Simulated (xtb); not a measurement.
## Energy and gradient calculation of C2H6N2

- system: C2H6N2, SMILES CC(=N)N
- method: GFN1-xTB (xtb 6.7.1)

The geometry was optimised with GFN2-xTB.

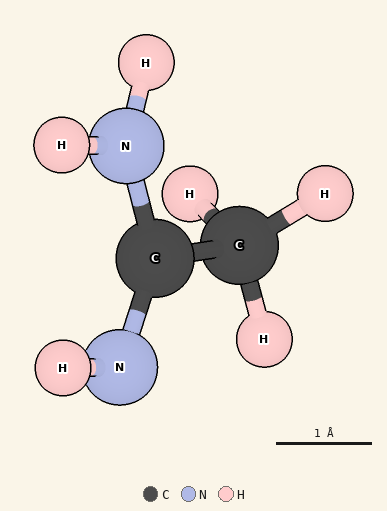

Figure 1. The input geometry (ball-and-stick view, seen at a tilt). Bond lengths as drawn: C–C 1.50 Å, C–H 1.08 to 1.09 Å, C–N 1.26 to 1.37 Å and H–N 1.00 to 1.02 Å.

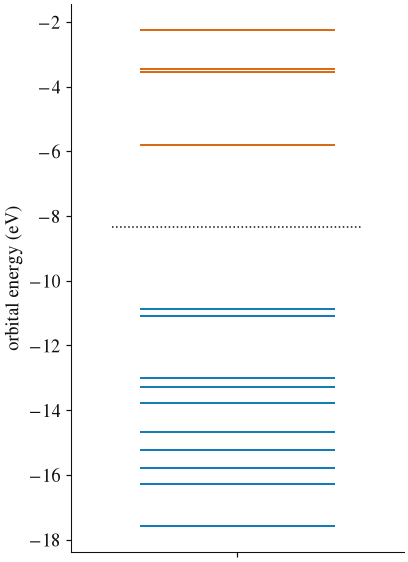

Figure 2. Orbital energies near the frontier; the dotted line parts filled from empty levels, and levels within 0.02 eV of each other stand side by side. Highest filled −10.88 eV, lowest empty −5.81 eV, 5.07 eV apart.

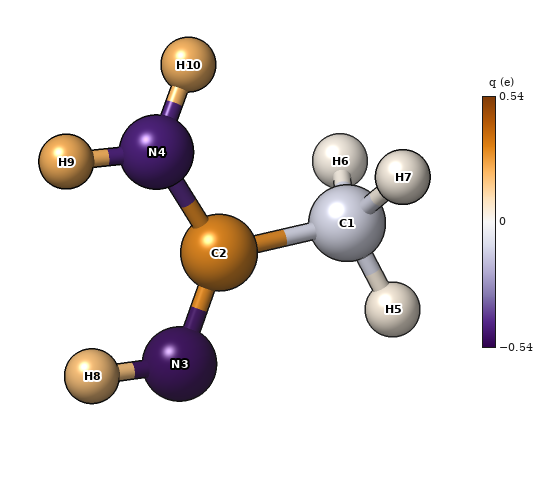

Figure 3. Mulliken charges, as the colour of each atom (ball-and-stick view, seen at a tilt; atoms are numbered from 1 in the order of the input). By element: C −0.11 to +0.33, N −0.51 to −0.46 and H +0.04 to +0.22 e.

The input that produced these results follows, with the program's output.

## Input file (input.xyz)
```
10

C     -0.728220     0.218700    -0.992730
C      0.036990    -0.331230     0.173990
N     -0.162660    -1.521700     0.544080
N      0.942110     0.538980     0.723810
H     -1.340320    -0.568890    -1.418450
H     -1.370270     1.036050    -0.667320
H     -0.040300     0.595090    -1.747380
H      0.397420    -1.818690     1.340550
H      1.411460     0.290330     1.577590
H      0.936880     1.510150     0.468660
```

## File .CHRG
```
0
```

## File .UHF
```
0
```

Launch command:
```bash
xtb --json --gfn1 --grad -P 1 -- input.xyz > input.out
```

## The program's output
```
* xtb version 6.7.1
   ID    Z sym.   atoms
    1    6 C      1, 2
    2    7 N      3, 4
    3    1 H      5-10

           -------------------------------------------------
          |                Calculation Setup                |
           -------------------------------------------------

          program call               : xtb --json --gfn1 --grad -P 1 -- input.xyz
          coordinate file            : input.xyz
          omp threads                :                     1

########################################################################
[WARNING] Please study the warnings concerning your input carefully
-1- prog_main_parseArguments: The use of '--gfn1' is discouraged, please use '--gfn 1' next time
########################################################################

           -------------------------------------------------
          |                 G F N 1 - x T B                 |
           -------------------------------------------------

      * Hamiltonian:
        H0-scaling (s, p, d)           1.850000    2.250000    2.000000
        zeta-weighting                 0.000000
      * Dispersion:
        s8                             2.400000
        a1                             0.630000
        a2                             5.000000
        s9                             0.000000
      * Repulsion:
        kExp                           1.500000
        rExp                           1.000000
      * Coulomb:
        alpha                          2.000000
        third order                    atomic
        anisotropic                    false
      * Halogen bond correction:
        rad-scale                      1.300000
        damping                        0.440000

          ...................................................
          :                      SETUP                      :
          :.................................................:
          :  # basis functions                  28          :
          :  # atomic orbitals                  28          :
          :  # shells                           20          :
          :  # electrons                        24          :
          :  # halogen bonds                     0          :
          :  max. iterations                   250          :
          :  Hamiltonian                  GFN1-xTB          :
          :  restarted?                      false          :
          :  GBSA solvation                  false          :
          :  PC potential                    false          :
          :  electronic temp.          300.0000000     K    :
          :  accuracy                    1.0000000          :
          :  -> integral cutoff          0.2500000E+02      :
          :  -> integral neglect         0.1000000E-07      :
          :  -> SCF convergence          0.1000000E-05 Eh   :
          :  -> wf. convergence          0.2000000E-04 e    :
          :  Broyden damping             0.4000000          :
          :  net charge                          0          :
          :  unpaired electrons                  0          :
          ...................................................

 iter      E             dE          RMSdq      gap      omega  full diag
   1    -14.0108883 -0.140109E+02  0.757E+00    5.15       0.0  T
   2    -14.0371305 -0.262422E-01  0.460E+00    4.92       1.0  T
   3    -14.0328476  0.428289E-02  0.139E+00    5.26       1.0  T
   4    -14.0405750 -0.772736E-02  0.160E-01    5.09       1.0  T
   5    -14.0406552 -0.801986E-04  0.147E-02    5.07       2.2  T
   6    -14.0406558 -0.586402E-06  0.398E-03    5.07       7.9  T
   7    -14.0406558 -0.431926E-07  0.902E-04    5.07      35.1  T
   8    -14.0406558 -0.266761E-08  0.743E-05    5.07     425.8  T
   9    -14.0406558 -0.312728E-10  0.396E-05    5.07     798.6  T

   *** convergence criteria satisfied after 9 iterations ***

         #    Occupation            Energy/Eh            Energy/eV
      -------------------------------------------------------------
         1        2.0000           -0.7801761             -21.2297
       ...           ...                  ...                  ...
         6        2.0000           -0.5599613             -15.2373
         7        2.0000           -0.5387742             -14.6608
         8        2.0000           -0.5058400             -13.7646
         9        2.0000           -0.4884179             -13.2905
        10        2.0000           -0.4774546             -12.9922
        11        2.0000           -0.4077210             -11.0947
        12        2.0000           -0.3998373             -10.8801 (HOMO)
        13                         -0.2136699              -5.8143 (LUMO)
        14                         -0.1309588              -3.5636
        15                         -0.1265813              -3.4445
        16                         -0.0830517              -2.2600
        17                         -0.0650086              -1.7690
       ...                                ...                  ...
        28                          0.6922046              18.8358
      -------------------------------------------------------------
                  HL-Gap            0.1861674 Eh            5.0659 eV
             Fermi-level           -0.3067536 Eh           -8.3472 eV

 SCC (total)                   0 d,  0 h,  0 min,  0.008 sec
 SCC setup                      ...        0 min,  0.000 sec (  1.196%)
 Dispersion                     ...        0 min,  0.000 sec (  0.559%)
 classical contributions        ...        0 min,  0.000 sec (  0.247%)
 integral evaluation            ...        0 min,  0.002 sec ( 23.422%)
 iterations                     ...        0 min,  0.002 sec ( 26.663%)
 molecular gradient             ...        0 min,  0.004 sec ( 46.055%)
 printout                       ...        0 min,  0.000 sec (  1.693%)

         :::::::::::::::::::::::::::::::::::::::::::::::::::::
         ::                     SUMMARY                     ::
         :::::::::::::::::::::::::::::::::::::::::::::::::::::
         :: total energy             -13.859575595698 Eh    ::
         :: gradient norm              0.011278778281 Eh/a0 ::
         :: HOMO-LUMO gap              5.065873314856 eV    ::
         ::.................................................::
         :: SCC energy               -14.040655810838 Eh    ::
         :: -> electrostatic           0.039845269490 Eh    ::
         :: repulsion energy           0.183715855659 Eh    ::
         :: dispersion energy         -0.002635640519 Eh    ::
         :: halogen bond corr.         0.000000000000 Eh    ::
         :: add. restraining           0.000000000000 Eh    ::
         :: total charge               0.000000000000 e     ::
         :::::::::::::::::::::::::::::::::::::::::::::::::::::

           -------------------------------------------------
          |                Property Printout                |
           -------------------------------------------------

    * Orbital Energies and Occupations

         #    Occupation            Energy/Eh            Energy/eV
      -------------------------------------------------------------
         1        2.0000           -0.7801761             -21.2297
         2        2.0000           -0.7267495             -19.7759
         3        2.0000           -0.6462952             -17.5866
         4        2.0000           -0.5980606             -16.2741
         5        2.0000           -0.5796921             -15.7742
         6        2.0000           -0.5599613             -15.2373
         7        2.0000           -0.5387742             -14.6608
         8        2.0000           -0.5058400             -13.7646
         9        2.0000           -0.4884179             -13.2905
        10        2.0000           -0.4774546             -12.9922
        11        2.0000           -0.4077210             -11.0947
        12        2.0000           -0.3998373             -10.8801 (HOMO)
        13                         -0.2136699              -5.8143 (LUMO)
        14                         -0.1309588              -3.5636
        15                         -0.1265813              -3.4445
        16                         -0.0830517              -2.2600
        17                         -0.0650086              -1.7690
        18                         -0.0539090              -1.4669
        19                         -0.0394402              -1.0732
        20                          0.1344202               3.6578
        21                          0.2046482               5.5688
        22                          0.2635717               7.1722
        23                          0.2769295               7.5356
       ...                                ...                  ...
        28                          0.6922046              18.8358
      -------------------------------------------------------------
                  HL-Gap            0.1861674 Eh            5.0659 eV
             Fermi-level           -0.3067536 Eh           -8.3472 eV

  Mulliken/CM5 charges         n(s)   n(p)   n(d)
     1C    -0.11048 -0.24560   1.011  3.100  0.000
     2C     0.32637  0.46077   1.002  2.671  0.000
     3N    -0.51281 -0.80016   1.520  3.992  0.000
     4N    -0.45517 -0.91243   1.409  4.046  0.000
     5H     0.04970  0.10732   0.950  0.000  0.000
     6H     0.03587  0.09097   0.964  0.000  0.000
     7H     0.03656  0.09223   0.963  0.000  0.000
     8H     0.18967  0.38055   0.810  0.000  0.000
     9H     0.22236  0.41596   0.778  0.000  0.000
    10H     0.21791  0.41038   0.782  0.000  0.000

Wiberg/Mayer (AO) data.
largest (>0.10) Wiberg bond orders for each atom

 ---------------------------------------------------------------------------
     #   Z sym  total        # sym  WBO       # sym  WBO       # sym  WBO
 ---------------------------------------------------------------------------
     1   6 C    3.996 --     2 C    1.010     5 H    0.985     7 H    0.978
                             6 H    0.975
     2   6 C    3.943 --     3 N    1.775     4 N    1.134     1 C    1.010
     3   7 N    2.968 --     2 C    1.775     8 H    0.956     4 N    0.166
     4   7 N    3.174 --     2 C    1.134    10 H    0.928     9 H    0.925
                             3 N    0.166
     5   1 H    1.010 --     1 C    0.985
     6   1 H    1.004 --     1 C    0.975
     7   1 H    1.004 --     1 C    0.978
     8   1 H    0.979 --     3 N    0.956
     9   1 H    0.955 --     4 N    0.925
    10   1 H    0.957 --     4 N    0.928
 ---------------------------------------------------------------------------

Topologies differ in total number of bonds
Writing topology from bond orders to xtbtopo.mol

 dipole moment from electron density (au)
     X       Y       Z
   0.7610   1.3394   0.5375  total (Debye):    4.147

           -------------------------------------------------
          | TOTAL ENERGY              -13.859575595698 Eh   |
          | GRADIENT NORM               0.011278778281 Eh/α |
          | HOMO-LUMO GAP               5.065873314856 eV   |
           -------------------------------------------------

------------------------------------------------------------------------
------------------------------------------------------------------------
 total:
 *  cpu-time:     0 d,  0 h,  0 min,  0.015 sec
 * ratio c/w:     0.999 speedup
 SCF:
 *  cpu-time:     0 d,  0 h,  0 min,  0.008 sec
 * ratio c/w:     0.999 speedup
```

## Standard error
```
normal termination of xtb
```

## Key numbers

| quantity | value |
| --- | --- |
| outcome | converged |
| electrons treated | 24 |
| total energy | −13.859576 hartree |
| dispersion energy | −0.002636 hartree |
| basis functions | 28 |
| largest force | 0.378 eV/Å |
| HOMO | −10.88 eV |
| LUMO | −5.81 eV |
| dipole moment | 4.15 D |
| hardware | 1 thread of Intel Xeon @ 2.50GHz (Skylake/Cascade Lake), 64 GiB of memory available, shared host |
| peak memory | 0.074 GiB |
